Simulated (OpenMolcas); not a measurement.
# H3S+ (sulfonium): a chain of runs

We compute the energy (UHF/STO-3G), then a single-point energy (CASSCF(2,2)/STO-3G), then the energy (CASPT2(2,2)/STO-3G), then the energy (SC-NEVPT2(2,2)/STO-3G), then a single-point energy (MRCI(2,2)/STO-3G) of H3S+ (sulfonium). 

The calculation is run with OpenMolcas 26.06.

## Step 1: The structure to begin with

H3S+: 4 atoms, total charge +1, spin state singlet. As SMILES, `[SH3+]`. The S1–H3 distance was set to 2.711 Å, away from the relaxed value. At this shape a bond of the SMILES string is far longer than usual.

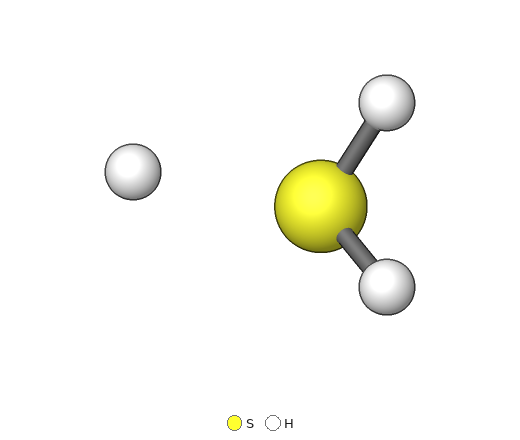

Viewed from a chosen angle; sulfur yellow, hydrogen white.

## Step 2: A single-point energy at UHF/STO-3G (run 1)

Input file step1.inp:

```
* H3S Hartree-Fock
&gateway
baslib = $CurrDir
coord
4
angstrom
S        1.097377       0.836095      -1.016921
H        1.643777       1.217925       0.163379
H       -0.494150      -1.037930       0.125030
H        0.140257       1.794925      -0.984411
basis = STO-3G
group = NoSym
&seward
&scf
uhf
charge = 1
scramble = 0.25
prorbitals = 1 1
```

The basis set STO-3G is read from a file made from the Basis Set Exchange's data (not shown).

The run is started by

```console
$ export MOLCAS_MEM=1860
$ pymolcas step1.inp > step1.log
```

What it wrote:

```text
--- Start Module: gateway ---
[...]
--- Stop Module: gateway /rc=_RC_ALL_IS_WELL_ ---
--- Start Module: seward ---
[...]
      Basis functions           12
--- Stop Module: seward /rc=_RC_ALL_IS_WELL_ ---
--- Start Module: scf ---
[...]
       Convergence after  17 Iterations
[...]
::    Total SCF energy                               -394.5324189666
[...]
      Total spin, S                                     0.6025164329
[...]
      Total electronic charge=   18.000000
      Total            charge=    1.000000
[...]
      Dipole Moment (debye):
      Origin of the operator (angstrom)=    1.0397    0.8207   -0.9491
                   X= -4.2919E-01               Y=  1.6243E+00               Z=  1.3800E+00           Total=  2.1741E+00
      Center of Charge (angstrom)
[...]
--- Stop Module: scf /rc=_RC_ALL_IS_WELL_ ---
[...]
```

Run time: 2.7 s. Hardware: 1 thread of Arm Neoverse N1, shared host; peak memory 0.37 GiB.

## Step 3: A single-point energy at CASSCF(2,2)/STO-3G (run 2)

Input file step2.input:

```
&GATEWAY
BasLib
$CurrDir
Coord
4
angstrom
S        1.097377       0.836095      -1.016921
H        1.643777       1.217925       0.163379
H       -0.494150      -1.037930       0.125030
H        0.140257       1.794925      -0.984411
Basis
STO-3G
Group
NoSym
&SEWARD
&RASSCF
FileOrb
$CurrDir/step1.UnaOrb
Spin
1
Nactel
2 0 0
Inactive
8
Ras2
2
OrbListing
Nothing
OrbAppear
Compact
```

The basis set STO-3G is read from a file made from the Basis Set Exchange's data (not shown).

The run is started by

```console
$ export MOLCAS_MEM=1860
$ pymolcas step2.input > step2.log
```

What it wrote:

```text
--- Start Module: gateway ---
[...]
--- Stop Module: gateway /rc=_RC_ALL_IS_WELL_ ---
--- Start Module: seward ---
[...]
      Basis functions           12
--- Stop Module: seward /rc=_RC_ALL_IS_WELL_ ---
--- Start Module: rasscf ---
[...]
      Number of active orbitals                  2
[...]
      Spin quantum number                      0.0
[...]
      Active orbitals                            2
[...]
      Number of CSFs                             3
[...]
      Number of root(s) required                 1
[...]
      Convergence after  8 iterations
[...]
      printout of CI-coefficients larger than  0.05 for root  1
      energy=    -394.537333
      conf/sym  11     Coeff  Weight
             1  20  -0.83252 0.69310
             3  02   0.55399 0.30690
      Natural orbitals and occupation numbers for root  1
      sym 1:   1.386193   0.613807
      ************************************************************************************************************************
      *                                                    Final results                                                     *
[...]
::    RASSCF root number  1 Total energy:   -394.53733273
[...]
      Total electronic charge=   18.000000
      Total            charge=    1.000000
[...]
      Dipole Moment (debye):
      Origin of the operator (angstrom)=    1.0397    0.8207   -0.9491
                   X= -5.7969E-01               Y=  1.4318E+00               Z=  1.4803E+00           Total=  2.1395E+00
      Center of Charge (angstrom)
[...]
--- Stop Module: rasscf /rc=_RC_ALL_IS_WELL_ ---
[...]
```

Wall time 2.4 s (1 thread of Arm Neoverse N1, shared host); peak memory 0.37 GiB.

## Step 4: A single-point energy at CASPT2(2,2)/STO-3G (run 3)

Input file step3.inp:

```
&GATEWAY
 BasLib
 $CurrDir
 Coord
 4
 angstrom
 S        1.097377       0.836095      -1.016921
 H        1.643777       1.217925       0.163379
 H       -0.494150      -1.037930       0.125030
 H        0.140257       1.794925      -0.984411
 Basis
 STO-3G
 Group
 NoSym

&SEWARD

&RASSCF
 FileOrb
 $CurrDir/step2.RasOrb
 Spin
 1
 Nactel
 2 0 0
 Inactive
 8
 Ras2
 2
 OrbListing
 Nothing
 OrbAppear
 Compact

&CASPT2
 Imaginary
 0.1
 Frozen
 5
```

The basis set STO-3G is read from a file made from the Basis Set Exchange's data (not shown).

The run is started by

```console
$ export MOLCAS_MEM=1860
$ pymolcas step3.inp > step3.log
```

What it wrote:

```text
--- Start Module: gateway ---
[...]
--- Stop Module: gateway /rc=_RC_ALL_IS_WELL_ ---
[...]
      Basis functions           12
[...]
--- Start Module: rasscf ---
[...]
      Number of active orbitals                  2
[...]
      Spin quantum number                      0.0
[...]
      Active orbitals                            2
[...]
      Number of CSFs                             3
[...]
      Number of root(s) required                 1
[...]
      Convergence after  4 iterations
[...]
      printout of CI-coefficients larger than  0.05 for root  1
      energy=    -394.537333
      conf/sym  11     Coeff  Weight
             1  20  -0.83252 0.69310
             3  02   0.55399 0.30690
      Natural orbitals and occupation numbers for root  1
      sym 1:   1.386193   0.613807
      ************************************************************************************************************************
      *                                                    Final results                                                     *
[...]
::    RASSCF root number  1 Total energy:   -394.53733273
[...]
      Total electronic charge=   18.000000
      Total            charge=    1.000000
[...]
      Dipole Moment (debye):
      Origin of the operator (angstrom)=    1.0397    0.8207   -0.9491
                   X= -5.7969E-01               Y=  1.4318E+00               Z=  1.4803E+00           Total=  2.1395E+00
      Center of Charge (angstrom)
[...]
--- Stop Module: rasscf /rc=_RC_ALL_IS_WELL_ ---
--- Start Module: caspt2 ---
[...]
      E2 (Variational):          -0.0296589459
      Total energy:            -394.5669916802
[...]
      Reference weight:           0.98478
[...]
::    CASPT2 Root  1     Total energy:   -394.56699168
[...]
--- Stop Module: caspt2 /rc=_RC_ALL_IS_WELL_ ---
[...]
```

It took 2.4 s on 1 thread of Arm Neoverse N1, shared host; peak memory 0.37 GiB.

## Step 5: A single-point energy at SC-NEVPT2(2,2)/STO-3G (run 4)

Input file step4.input:

```
* H3S NEVPT2

&GATEWAY
 BasLib=$CurrDir
 Coord
 4
 angstrom
 S        1.097377       0.836095      -1.016921
 H        1.643777       1.217925       0.163379
 H       -0.494150      -1.037930       0.125030
 H        0.140257       1.794925      -0.984411
 Basis=STO-3G
 Group=NoSym

&SEWARD

&RASSCF
 FileOrb=$CurrDir/step2.RasOrb
 Spin=1
 Nactel=2 0 0
 Inactive=8
 Ras2=2
 OrbListing=Nothing
 OrbAppear=Compact

&CASPT2
 SC-NEVPT2
 Frozen=5
```

The basis set STO-3G is read from a file made from the Basis Set Exchange's data (not shown).

The run is started by

```console
$ export MOLCAS_MEM=1860
$ pymolcas step4.input > step4.log
```

What it wrote:

```text
--- Start Module: gateway ---
[...]
--- Stop Module: gateway /rc=_RC_ALL_IS_WELL_ ---
[...]
      Basis functions           12
[...]
--- Start Module: rasscf ---
[...]
      Number of active orbitals                  2
[...]
      Spin quantum number                      0.0
[...]
      Active orbitals                            2
[...]
      Number of CSFs                             3
[...]
      Number of root(s) required                 1
[...]
      Convergence after  4 iterations
[...]
      printout of CI-coefficients larger than  0.05 for root  1
      energy=    -394.537333
      conf/sym  11     Coeff  Weight
             1  20  -0.83252 0.69310
             3  02   0.55399 0.30690
      Natural orbitals and occupation numbers for root  1
      sym 1:   1.386193   0.613807
      ************************************************************************************************************************
      *                                                    Final results                                                     *
[...]
::    RASSCF root number  1 Total energy:   -394.53733273
[...]
      Total electronic charge=   18.000000
      Total            charge=    1.000000
[...]
      Dipole Moment (debye):
      Origin of the operator (angstrom)=    1.0397    0.8207   -0.9491
                   X= -5.7969E-01               Y=  1.4318E+00               Z=  1.4803E+00           Total=  2.1395E+00
      Center of Charge (angstrom)
[...]
--- Stop Module: rasscf /rc=_RC_ALL_IS_WELL_ ---
--- Start Module: caspt2 ---
[...]
      E2 (Variational):          -0.0297517154
[...]
      E2 (Variational):          -0.0297213546
      Total energy:            -394.5670540889
[...]
      Reference weight:           0.98467
[...]
::    SC-NEVPT2 Root  1     Total energy:   -394.56705409
[...]
--- Stop Module: caspt2 /rc=_RC_ALL_IS_WELL_ ---
[...]
```

It took 2.4 s on 1 thread of Arm Neoverse N1, shared host; peak memory 0.37 GiB.

## Step 6: A single-point energy at MRCI(2,2)/STO-3G (run 5)

Input file step5.inp:

```
>>> EXPORT MOLCAS_PRINT=2
&GATEWAY
BasLib=$CurrDir
Coord
4
angstrom
S        1.097377       0.836095      -1.016921
H        1.643777       1.217925       0.163379
H       -0.494150      -1.037930       0.125030
H        0.140257       1.794925      -0.984411
Basis=STO-3G
Group=NoSym
&SEWARD
&RASSCF
FileOrb=$CurrDir/step2.RasOrb
Spin=1
Nactel=2 0 0
Inactive=8
Ras2=2
OrbListing=Nothing
OrbAppear=Compact
&MOTRA
LumOrb
Frozen=5
&GUGA
Electrons=8
Spin=1
Inactive=3
Active=2
CIAll=1
&MRCI
SDCI
```

The basis set STO-3G is read from a file made from the Basis Set Exchange's data (not shown).

The run is started by

```console
$ export MOLCAS_MEM=1860
$ pymolcas step5.inp > step5.log
```

What it wrote:

```text
--- Start Module: gateway ---
[...]
--- Stop Module: gateway /rc=_RC_ALL_IS_WELL_ ---
[...]
      Basis functions           12
[...]
      Number of active orbitals                  2
[...]
      Spin quantum number                      0.0
[...]
      Active orbitals                            2
[...]
      Number of CSFs                             3
[...]
      Number of root(s) required                 1
[...]
      Convergence after  4 iterations
[...]
      printout of CI-coefficients larger than  0.05 for root  1
      energy=    -394.537333
      conf/sym  11     Coeff  Weight
             1  20  -0.83252 0.69310
             3  02   0.55399 0.30690
      Natural orbitals and occupation numbers for root  1
      sym 1:   1.386193   0.613807
      ************************************************************************************************************************
      *                                                    Final results                                                     *
[...]
::    RASSCF root number  1 Total energy:   -394.53733273
[...]
      Dipole Moment (debye):
      Origin of the operator (angstrom)=    1.0397    0.8207   -0.9491
                   X= -5.7969E-01               Y=  1.4318E+00               Z=  1.4803E+00           Total=  2.1395E+00
      Center of Charge (angstrom)
[...]
--- Start Module: guga ---
[...]
--- Stop Module: guga /rc=_RC_ALL_IS_WELL_ ---
[...]
       (But an ACPF correction will be computed)
       USE THE DEFAULT ACPF G-VALUE GFAC=  0.25000000000000000
[...]
                      CI ENERGY:  -394.58128771
[...]
                ACPF CORRECTION:    -0.00117033
[...]
      Total electronic charge=   18.000000
      Total            charge=    1.000000
[...]
     ACPF CORRECTION:     -0.00117033
[...]
  CI State   1     Total energy:   -394.58128771     QDav:     -0.00157441     QACPF:     -0.00117033
[...]
```

Run time: 2.5 s. Hardware: 1 thread of Arm Neoverse N1, shared host; peak memory 0.37 GiB.

## Step 7: Summary of results

| quantity | value |
| --- | --- |
| run 1, UHF/STO-3G: total energy | -394.53242 Eh |
| run 1, UHF/STO-3G: HOMO energy | -17.83 eV |
| run 1, UHF/STO-3G: LUMO energy | -5.85 eV |
| run 1, UHF/STO-3G: HOMO–LUMO gap | 11.98 eV |
| run 1, UHF/STO-3G: ⟨S²⟩ | 0.966 |
| run 2, CASSCF(2,2)/STO-3G: total energy | -394.53733 Eh |
| run 3, CASPT2(2,2)/STO-3G: total energy | -394.56699 Eh |
| run 4, SC-NEVPT2(2,2)/STO-3G: total energy | -394.56705 Eh |
| run 5, MRCI(2,2)/STO-3G: total energy | -394.58129 Eh |

⟨S²⟩ (run 1, UHF/STO-3G) is 0.97 where a pure singlet has 0.00: the reference is spin-contaminated. Mulliken charges (run 1, UHF/STO-3G) run from +0.02 on H3 to +0.68 on S1; they depend strongly on the basis. Mulliken charges (run 2, CASSCF(2,2)/STO-3G) run from +0.03 on H3 to +0.67 on S1.
